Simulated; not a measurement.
# Layer-resolved density of states of five layers of 1T-HfSSe

The density of states of five layers of 1T-HfSSe, projected onto the atoms of each layer (PBE-D3(BJ), 18 × 18 k-points in the plane). Symbols along the top name the layers, the dashed line is the valence edge. The brightest or darkest 1 % of values share one colour.

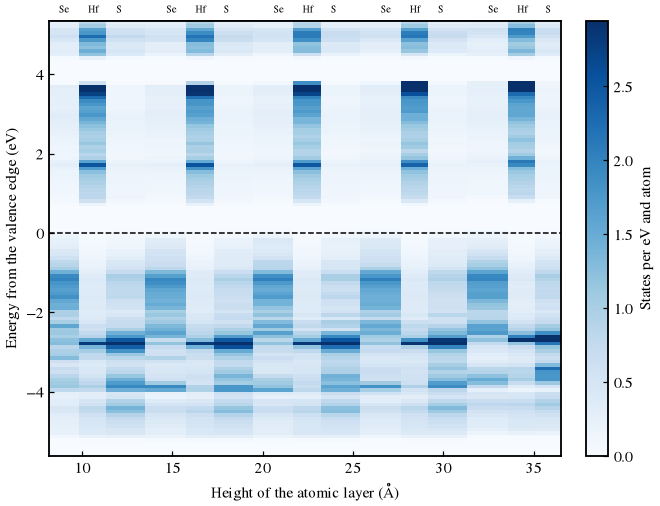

On this mesh of k-points the gap is 0.56 eV, and no layer has states in it. In the top 1 eV of the valence band the Se layer at 32.8 Å has the most states per atom (0.65 per eV), in the lowest 1 eV of the conduction band the Hf layers at 10.6, 16.6 and 22.5 Å (0.71). Spin–orbit coupling is left out. The sheet is a model: the run doesn't tell whether it can be made.

Unless a measurement is named, the values are calculated.

Measured cost: 2.8 min on 4 threads of Intel Xeon Platinum 8488C (Sapphire Rapids), shared host (SCF, bands and DOS, PBE-D3(BJ), HfSeS, 15 atoms, k-mesh 18×18×1, cutoff 420 eV).
